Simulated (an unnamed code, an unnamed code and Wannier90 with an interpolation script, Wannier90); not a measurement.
# GaN (P6_3mc): quasiparticle bands by Wannier interpolation, part 2 of 3

Aim: the G0W0 bands of GaN (P6_3mc) along the symmetry lines, with the gap off the mesh.

unnamed code; LDA, Wannier functions and G0W0, plane waves, PAW. Known limits of the many-body steps: not at the basis limit; no spin-orbit coupling.

So far. Step 2 (LDA bands): The gap is direct, at Γ.

The database entry behind the starting cell differs from later determinations by our own check (about 0.3 % short, ideal inner coordinate), so it need not match the best structure at ambient conditions.

## 4. Wannier functions by Wannier90 (Ga:4s Ga:4p N:2p) on 9×9×4

Localised functions give a small Hamiltonian that interpolates between mesh points at no cost.

This step: maximally localised Wannier functions from the overlaps of LDA states (plane waves, PAW).

File w.win:

```
num_iter = 1200
conv_tol = 1.0e-8
conv_window = 5
dis_num_iter = 4000
dis_conv_tol = 1.0e-8
dis_mix_ratio = 0.7
write_hr = true
use_ws_distance = false
num_print_cycles = 50
! dft wannier90 interface
! projections by site (counted from 0) and shell: 0 4S, 1 4S, 0 4P, 1 4P, 2 2P, 3 2P
! states of the run's bands (counted from 1): 1-29
num_bands = 29
num_wann  = 14
dis_win_min = 2.11
dis_win_max = 25.11
dis_froz_min = 2.11
dis_froz_max = 14.45
guiding_centres = true
shell_list = 2 1

begin unit_cell_cart
Ang
       3.1799999976706714                      0.0                      0.0
      -1.5899999988353357       2.7539607820172574                      0.0
                      0.0                      0.0                    5.166
end unit_cell_cart

begin atoms_frac
Ga        0.3333333333333333       0.6666666666666666                      0.0
Ga        0.6666666666666666       0.3333333333333333                      0.5
N         0.3333333333333333       0.6666666666666666                    0.375
N         0.6666666666666666       0.3333333333333333                    0.875
end atoms_frac

mp_grid = 9 9 4

[... the mesh's points ...]
```

The run is started by

```bash
$ OMP_NUM_THREADS=1 mpirun -n 8 wannier90.x w > wannier90.x.log
```

The program printed:

```text
TEM
                                    ------

                              Lattice Vectors (Ang)
                    a_1     3.180000   0.000000   0.000000
                    a_2    -1.590000   2.753961   0.000000
                    a_3     0.000000   0.000000   5.166000

                   Unit Cell Volume:      45.24174  (Ang^3)

                        Reciprocal-Space Vectors (Ang^-1)
                    b_1     1.975844   1.140754  -0.000000
                    b_2     0.000000   2.281509   0.000000
                    b_3     0.000000  -0.000000   1.216257

 *----------------------------------------------------------------------------*
 |   Site       Fractional Coordinate          Cartesian Coordinate (Ang)     |
 +----------------------------------------------------------------------------+
 | ga   1   0.33333   0.66667   0.00000   |   -0.00000   1.83597   0.00000    |
 | ga   2   0.66667   0.33333   0.50000   |    1.59000   0.91799   2.58300    |
 | n    1   0.33333   0.66667   0.37500   |   -0.00000   1.83597   1.93725    |
 | n    2   0.66667   0.33333   0.87500   |    1.59000   0.91799   4.52025    |
 *----------------------------------------------------------------------------*
                                ------------
                                K-POINT GRID
                                ------------

             Grid size =  9 x  9 x  4      Total points =  324

 *---------------------------------- MAIN ------------------------------------*
 |  Number of Wannier Functions               :                14             |
 |  Number of Objective Wannier Functions     :                14             |
 |  Number of input Bloch states              :                29             |
 |  Output verbosity (1=low, 5=high)          :                 1             |
 |  Timing Level (1=low, 5=high)              :                 1             |
 |  Optimisation (0=memory, 3=speed)          :                 3             |
 |  Length Unit                               :               Ang             |
 |  Post-processing setup (write *.nnkp)      :                 F             |
 |  Using Gamma-only branch of algorithms     :                 F             |
 *----------------------------------------------------------------------------*
 *------------------------------- WANNIERISE ---------------------------------*
 |  Total number of iterations                :              1200             |
 |  Number of CG steps before reset           :                 5             |
 |  Trial step length for line search         :             2.000             |
 |  Convergence tolerence                     :         0.100E-07             |
 |  Convergence window                        :                 5             |
 |  Iterations between writing output         :                50             |
 |  Iterations between backing up to disk     :               100             |
 |  Write r^2_nm to file                      :                 F             |
 |  Write xyz WF centres to file              :                 F             |
 |  Write on-site energies <0n|H|0n> to file  :                 F             |
 |  Use guiding centre to control phases      :                 T             |
 |  Use phases for initial projections        :                 F             |
 |  Iterations before starting guiding centres:                 0             |
 |  Iterations between using guiding centres  :                 1             |
 *----------------------------------------------------------------------------*
 *------------------------------- DISENTANGLE --------------------------------*
 |  Using band disentanglement                :                 T             |
 |  Total number of iterations                :              4000             |
 |  Mixing ratio                              :             0.700             |
 |  Convergence tolerence                     :         1.000E-08             |
 |  Convergence window                        :                 3             |
 *----------------------------------------------------------------------------*
 *-------------------------------- PLOTTING ----------------------------------*
 |  Plotting Hamiltonian in WF basis          :                 T             |
 *----------------------------------------------------------------------------*

 *---------------------------------- K-MESH ----------------------------------*
 +----------------------------------------------------------------------------+
 |                    Distance to Nearest-Neighbour Shells                    |
 |                    ------------------------------------                    |
 |          Shell             Distance (Ang^-1)          Multiplicity         |
 |          -----             -----------------          ------------         |
 |             1                   0.253501                      6            |
 |             2                   0.304064                      2            |
 |             3                   0.395876                     12            |
 |             4                   0.439077                      6            |
 |             5                   0.507002                      6            |
 |             6                   0.534082                     12            |
[...]
*------------------------------- DISENTANGLE --------------------------------*
 +----------------------------------------------------------------------------+
 |                              Energy  Windows                               |
 |                              ---------------                               |
 |                   Outer:    2.11000  to   25.11000  (eV)                   |
 |                   Inner:    2.11000  to   14.45000  (eV)                   |
 +----------------------------------------------------------------------------+
   Number of target bands to extract:   14

                   Unitarised projection of Wannier functions
                   ------------------------------------------
   A_mn = <psi_m|g_n> --> S = A.A^+ --> U = S^-1/2.A
   In dis_project... done
   Using an inner window (linner = T)
   In dis_proj_froz... done

                   Extraction of optimally-connected subspace
                   ------------------------------------------
 +---------------------------------------------------------------------+<-- DIS
 |  Iter     Omega_I(i-1)      Omega_I(i)      Delta (frac.)           |<-- DIS
 +---------------------------------------------------------------------+<-- DIS
       1      20.32299541      19.76772977       2.809E-02              <-- DIS
       2      19.86602421      19.55792229       1.575E-02              <-- DIS
       3      19.61690046      19.42515189       9.871E-03              <-- DIS
      50      19.07459750      19.07463354      -1.889E-06              <-- DIS
     100      19.07444819      19.07445088      -1.415E-07              <-- DIS

             <<<      Delta < 1.000E-08  over  3 iterations     >>>
             <<< Disentanglement convergence criteria satisfied >>>

        Final Omega_I    19.07445051 (Ang^2)

 +----------------------------------------------------------------------------+

 Writing checkpoint file w.chk... done

 *------------------------------- WANNIERISE ---------------------------------*
 +--------------------------------------------------------------------+<-- CONV
 | Iter  Delta Spread     RMS Gradient      Spread (Ang^2)            |<-- CONV
 +--------------------------------------------------------------------+<-- CONV

 ------------------------------------------------------------------------------
 Initial State
  WF centre and spread    1  ( -0.000000,  1.835974, -0.003805 )     2.01819333
  WF centre and spread    2  (  1.590000,  0.917987,  2.579195 )     2.01819333
  WF centre and spread    3  ( -0.000000,  1.835974, -0.483593 )     2.99162907
  WF centre and spread    4  (  0.000000,  2.119752,  0.195717 )     2.76001767
  WF centre and spread    5  (  0.000000,  1.547317,  0.195717 )     2.76085377
  WF centre and spread    6  (  1.590000,  0.917987,  2.099407 )     2.99162907
  WF centre and spread    7  (  1.590000,  0.634208,  2.778717 )     2.76001767
  WF centre and spread    8  (  1.590000,  1.206643,  2.778717 )     2.76085377
  WF centre and spread    9  ( -0.000000,  1.835974,  1.921953 )     1.07315547
  WF centre and spread   10  (  0.000000,  1.826133,  1.952127 )     1.00179237
[...]
Sum of centres and spreads ( 11.130000, 19.277725, 29.541484 )    27.21487653

      0     0.272E+02     0.0000000000       27.2148765294       0.79  <-- CONV
        O_D=      0.2162999 O_OD=      7.9241262 O_TOT=     27.2148765 <-- SPRD
 ------------------------------------------------------------------------------
 Cycle:      1
[...]
Sum of centres and spreads ( 11.130000, 19.277725, 29.525682 )    26.26985705

      1    -0.945E+00     0.4972519604       26.2698570477       0.80  <-- CONV
        O_D=      0.1892733 O_OD=      7.0061332 O_TOT=     26.2698570 <-- SPRD
 Delta: O_D= -0.2702653E-01 O_OD= -0.9179929E+00 O_TOT= -0.9450195E+00 <-- DLTA
 ------------------------------------------------------------------------------
 Cycle:     50
[...]
Sum of centres and spreads ( 11.130000, 19.277725, 29.531848 )    22.67092784

     50    -0.187E-04     0.0027897066       22.6709278410       1.33  <-- CONV
        O_D=      0.1125734 O_OD=      3.4839039 O_TOT=     22.6709278 <-- SPRD
 Delta: O_D= -0.1606342E-04 O_OD= -0.2612875E-05 O_TOT= -0.1867629E-04 <-- DLTA
 ------------------------------------------------------------------------------

             <<<     Delta < 1.000E-08  over  5 iterations     >>>
             <<< Wannierisation convergence criteria satisfied >>>

 Final State
[...]
WF centre and spread   10  ( -0.000000,  1.826529,  1.952313 )     0.91820237
  WF centre and spread   11  (  0.000000,  1.840365,  1.950204 )     0.91443929
  WF centre and spread   12  (  1.590000,  0.918010,  4.511812 )     0.95289622
  WF centre and spread   13  (  1.590000,  0.927431,  4.535313 )     0.91820237
  WF centre and spread   14  (  1.590000,  0.913596,  4.533204 )     0.91443929
  Sum of centres and spreads ( 11.130000, 19.277725, 29.531749 )    22.67088033

         Spreads (Ang^2)       Omega I      =    19.074450515
        ================       Omega D      =     0.112513064
                               Omega OD     =     3.483916750
    Final Spread (Ang^2)       Omega Total  =    22.670880329
 ------------------------------------------------------------------------------

 Writing checkpoint file w.chk... done

 *---------------------------------------------------------------------------*
 |                               PLOTTING                                    |
 *---------------------------------------------------------------------------*

 All done: wannier90 exiting
```

Numbers from this step:

```
gauge-invariant spread     : 19.07 Å²
diagonal spread            : 0.1125 Å²
off-diagonal spread        : 3.484 Å²
total spread               : 22.67 Å²
disentanglement steps      : 145
r.m.s. interpolation error : 0.002865 eV
r.m.s. error near the gap  : 0.003738 eV
```

Near the gap the model misses directly solved bands by 3.7 meV r.m.s. and by 51 meV at most in the window tested. This tests the starting bands, not the corrections carried with them.

Wannier functions, by row:

| function | x (Å) | y (Å) | z (Å) | spread (Å²) | nearest atom | distance (Å) |
| --- | --- | --- | --- | --- | --- | --- |
| 1 | 0 | 2.328 | 0.347 | 2.067 | Ga1 | 0.602 |
| 2 | 1.59 | 0.426 | 2.93 | 2.067 | Ga2 | 0.602 |
| 3 | 0 | 1.85 | -0.923 | 1.916 | Ga1 | 0.923 |
| 4 | 0 | 2.128 | 0.19 | 2.704 | Ga1 | 0.348 |
| 5 | 0 | 1.034 | 0.279 | 1.862 | Ga1 | 0.849 |
| 6 | 1.59 | 0.904 | 1.66 | 1.916 | Ga2 | 0.923 |
| 7 | 1.59 | 0.626 | 2.773 | 2.704 | Ga2 | 0.348 |
| 8 | 1.59 | 1.72 | 2.862 | 1.862 | Ga2 | 0.849 |
| 9 | 0 | 1.836 | 1.929 | 0.953 | N3 | 0.008 |
| 10 | 0 | 1.827 | 1.952 | 0.918 | N3 | 0.018 |
| 11 | 0 | 1.84 | 1.95 | 0.914 | N3 | 0.014 |
| 12 | 1.59 | 0.918 | 4.512 | 0.953 | N4 | 0.008 |
| 13 | 1.59 | 0.927 | 4.535 | 0.918 | N4 | 0.018 |
| 14 | 1.59 | 0.914 | 4.533 | 0.914 | N4 | 0.014 |

Frozen up to 4.97 eV; above it the model need not follow the bands. The electronic bands at the labelled points (eV, zero at the valence-band top):

| point | band 15 | band 16 | band 17 | band 18 | band 19 | band 20 | band 21 | band 22 |
| --- | --- | --- | --- | --- | --- | --- | --- | --- |
| Γ | -1.07 | -0.06 | 0.00 | 0.00 | 1.97 | 4.20 | 9.10 | 9.75 |
| M | -4.33 | -2.81 | -2.30 | -1.00 | 4.93 | 5.54 | 6.31 | 8.52 |
| K | -5.41 | -3.08 | -3.08 | -2.75 | 5.40 | 7.74 | 7.74 | 8.29 |
| Γ | -1.07 | -0.06 | 0.00 | 0.00 | 1.97 | 4.20 | 9.10 | 9.75 |
| A | -0.55 | -0.55 | -0.55 | -0.55 | 4.23 | 4.23 | 8.38 | 8.38 |
| L | -1.98 | -1.98 | -1.95 | -1.95 | 4.31 | 4.31 | 8.01 | 8.01 |
| H | -4.28 | -4.28 | -1.52 | -1.52 | 6.38 | 6.38 | 7.26 | 7.26 |
| A | -0.55 | -0.55 | -0.55 | -0.55 | 4.23 | 4.23 | 8.38 | 8.38 |
| jump to L | -1.98 | -1.98 | -1.95 | -1.95 | 4.31 | 4.31 | 8.01 | 8.01 |
| M | -4.33 | -2.81 | -2.30 | -1.00 | 4.93 | 5.54 | 6.31 | 8.52 |
| jump to H | -4.28 | -4.28 | -1.52 | -1.52 | 6.38 | 6.38 | 7.26 | 7.26 |
| K | -5.41 | -3.08 | -3.08 | -2.75 | 5.40 | 7.74 | 7.74 | 8.29 |

The same for Kohn-Sham, solved directly:

| point | band 15 | band 16 | band 17 | band 18 | band 19 | band 20 | band 21 | band 22 |
| --- | --- | --- | --- | --- | --- | --- | --- | --- |
| Γ | -1.07 | -0.06 | 0.00 | 0.00 | 1.97 | 4.20 | 9.10 | 9.74 |
| M | -4.33 | -2.81 | -2.30 | -1.00 | 4.92 | 5.53 | 5.94 | 8.52 |
| K | -5.41 | -3.08 | -3.08 | -2.75 | 4.97 | 7.74 | 7.74 | 8.29 |
| Γ | -1.07 | -0.06 | 0.00 | 0.00 | 1.97 | 4.20 | 9.10 | 9.74 |
| A | -0.55 | -0.55 | -0.55 | -0.55 | 4.23 | 4.23 | 8.38 | 8.38 |
| L | -1.98 | -1.98 | -1.95 | -1.95 | 4.31 | 4.31 | 7.68 | 7.68 |
| H | -4.28 | -4.28 | -1.52 | -1.52 | 6.38 | 6.38 | 7.19 | 7.19 |
| A | -0.55 | -0.55 | -0.55 | -0.55 | 4.23 | 4.23 | 8.38 | 8.38 |
| L | -1.98 | -1.98 | -1.95 | -1.95 | 4.31 | 4.31 | 7.68 | 7.68 |
| M | -4.33 | -2.81 | -2.30 | -1.00 | 4.92 | 5.53 | 5.94 | 8.52 |
| H | -4.28 | -4.28 | -1.52 | -1.52 | 6.38 | 6.38 | 7.19 | 7.19 |
| K | -5.41 | -3.08 | -3.08 | -2.75 | 4.97 | 7.74 | 7.74 | 8.29 |

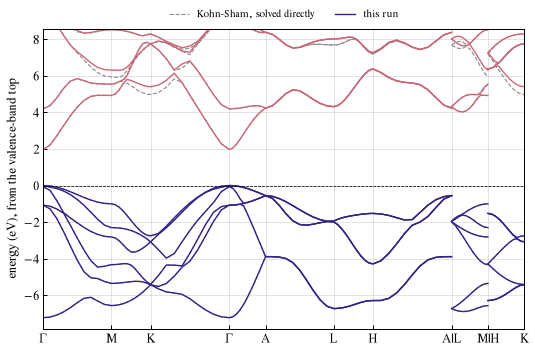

Electronic bands along the path; lines of filled and empty bands in two colours; dashed: Kohn-Sham, solved directly.

(Continued in part 3 of 3.)

[Paths, hosts, dates, memory and timing lines, banners, echoed tables and standing remarks are left out of the program output.]

[Logs are printed without paths, hosts, clocks, repeated set-up lines and the standing remarks that a program may print on its own settings, such as how far it seeks lower states.]

[Runs of the session that timed out or met a known fault of the program may be left out.]

[Hosts, paths, dates, database ids (printed as entryN), source tags and the programs' standing remarks are cut or masked in the printed files.]
